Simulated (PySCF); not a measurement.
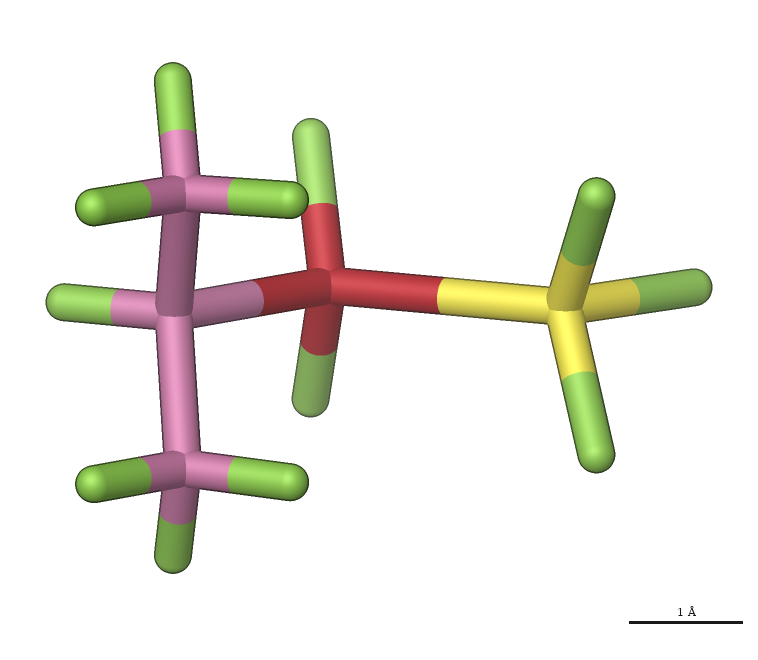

A stick model of a molecule. Every bond is drawn as one stick, whatever its order. Colours: carbon pink, silicon red, germanium yellow, hydrogen green.

Computed geometry: GFN2-xTB optimisation. No frequency run is at hand to confirm it as a minimum.

**Count the atoms of each element.**

C3H12GeSi, 17 atoms: 3 carbon, 12 hydrogen, 1 germanium and 1 silicon.

**Write the SMILES.**

CC(C)[SiH2][GeH3]

**Which point group does it belong to?**

Cs.

The parts below concern this one geometry. Atoms keep their numbers from picture to picture.

**Geometry**

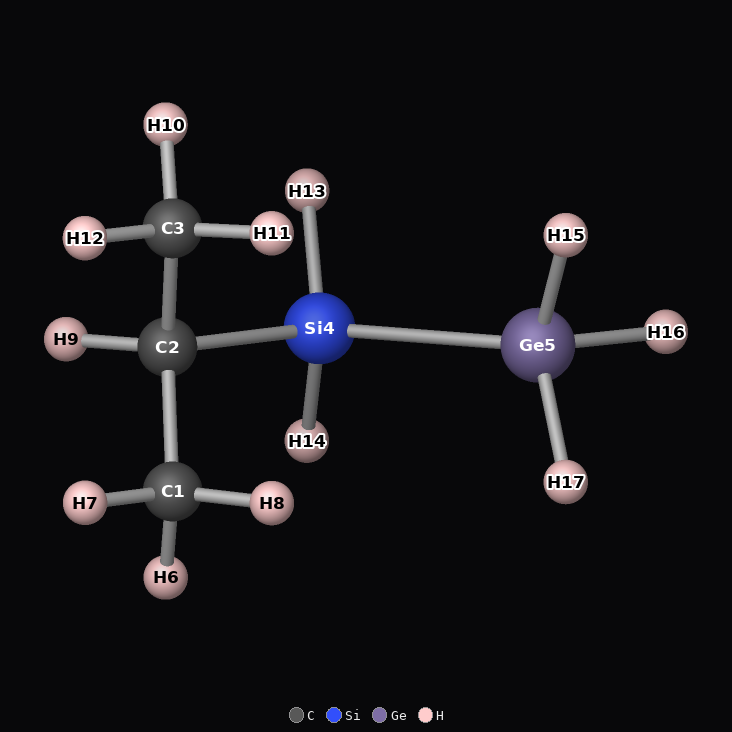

Atoms carry their numbers in the input. No frequency run is at hand to confirm it as a minimum.

Give the bond lengths.

```tsv
bond	length (Å)
C1–C2	1.525
C1–H6	1.088
C1–H7	1.090
C1–H8	1.091
C2–C3	1.525
C2–Si4	1.911
C2–H9	1.095
C3–H10	1.088
C3–H11	1.091
C3–H12	1.090
Si4–Ge5	2.339
Si4–H13	1.469
Si4–H14	1.469
Ge5–H15	1.502
Ge5–H16	1.500
Ge5–H17	1.502
```

**Quadrupole coupling**

No frequency run is at hand to confirm it as a minimum. Electric field gradients from the ground-state density, PBE0/pcSseg-1 (PySCF 2.14.0), non-relativistic apart from any core potentials.

Give the largest field-gradient component, the quadrupole coupling constant and the asymmetry for 73Ge at Ge5 (Q = −196 mb), 2H at H6 (Q = 2.86 mb), 2H at H7 (Q = 2.86 mb), 2H at H8 (Q = 2.86 mb), 2H at H9 (Q = 2.86 mb).

```
atom  V_zz (a.u.)  e²qQ/h (MHz)     η
 Ge5       −0.179          8.23  0.16
  H6        0.314         0.211  0.02
  H7        0.312         0.210  0.02
  H8        0.307         0.207  0.03
  H9        0.303         0.204  0.02
```

**Electronic properties**

No frequency run is at hand to confirm it as a minimum. Properties computed with PBE0/pcSseg-1, gas phase (PySCF 2.14.0).

What does the calculation give?

- dipole moment: 1.22 D
- HOMO energy (Kohn–Sham orbital): −8.12 eV
- LUMO energy (Kohn–Sham orbital): 0.21 eV
- HOMO–LUMO gap: 8.33 eV

**Charges**

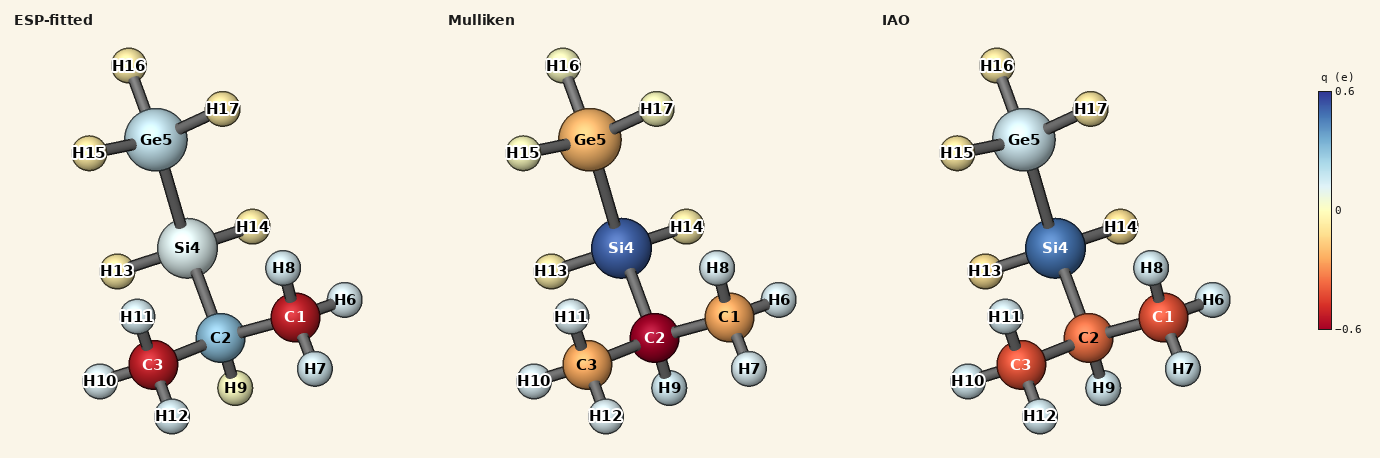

Atomic charges of one calculation by 3 schemes, on one colour scale. No frequency run is at hand to confirm it as a minimum. Level of theory: PBE0/pcSseg-1 (PySCF 2.14.0).

**On which atom do the schemes disagree most?**

On C2 (from −0.60 to 0.31 e).

List the charges (e), one line for each set of equivalent atoms.

```csv
atom,ESP-fitted,Mulliken,IAO
"C1, C3",−0.52,−0.24,−0.41
C2,0.31,−0.60,−0.34
Si4,0.11,0.51,0.47
Ge5,0.18,−0.21,0.15
"H6, H10",0.12,0.12,0.14
"H7, H12",0.14,0.12,0.14
"H8, H11",0.14,0.12,0.13
H9,0.01,0.15,0.14
"H13, H14",−0.06,−0.05,−0.10
"H15, H17",−0.07,0.00,−0.07
H16,−0.07,0.01,−0.07
```

Mulliken values depend strongly on the basis set and can even reverse the polarity of a bond. The geometry is semi-empirical. Around Ge, Si such bond lengths and angles can be off by a tenth of an ångström or more and by several degrees, and values that hang on the shape move with them.

Timing: the PBE0/pcSseg-1 NMR shielding run behind this (17 atoms in its input) needed 25 s on one thread (processor not recorded).
